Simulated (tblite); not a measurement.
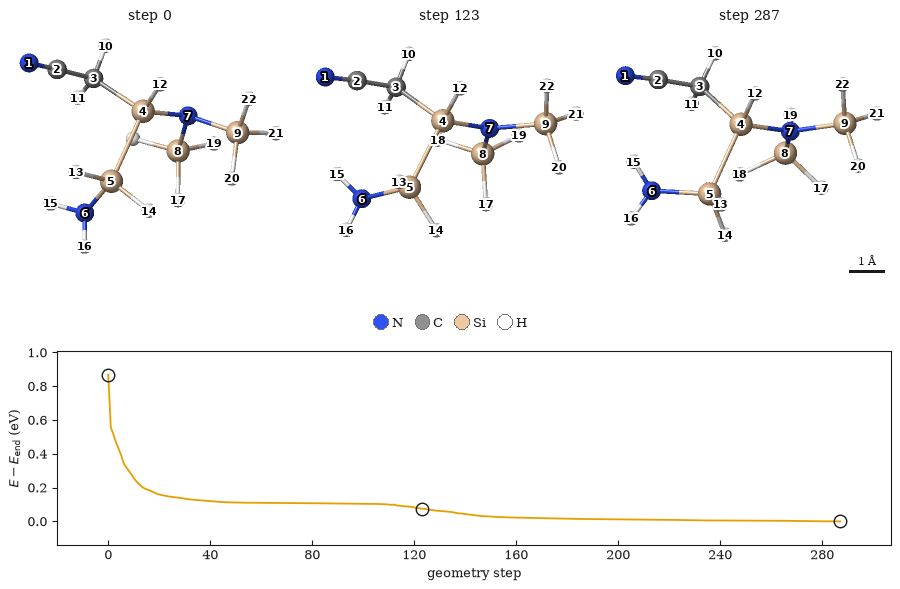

Frames of a relaxation of C$_{2}$H$_{13}$N$_{3}$Si$_{4}$, marked on the history of the run. The picture is a ball-and-stick view, seen at a tilt.

Method: tblite, GFN2-xTB geometry optimisation, gas phase. 

### Describe the path.

After 287 geometry steps the energy has fallen by 0.868 eV. The largest move after the best rigid fit is that of H16, 1.85 Å. By element the largest moves are H 1.85 Å, N 1.37 Å, C 0.55 Å, Si 0.41 Å. Among the contacts that change: Si4–Si5 2.407 → 2.304 Å, C3–Si4 1.861 → 1.934 Å, N7–Si8 1.683 → 1.745 Å, C2–C3 1.471 → 1.419 Å. Bond angles that change, for instance: Si5–N6–H16 107.7° → 119.5°, Si5–N6–H15 109.0° → 120.1°, Si8–N7–Si9 109.0° → 119.2°. Among other motions, groups turn about Si4–Si5 by about 70°. The run took 6.3 s on 1 thread of Arm Neoverse N1, with other jobs on the host. From step 0 to 123: H16 moves most (1.21 Å), energy −0.792 eV. From step 123 to 287: H atoms move most (1.16 Å), energy −0.075 eV.
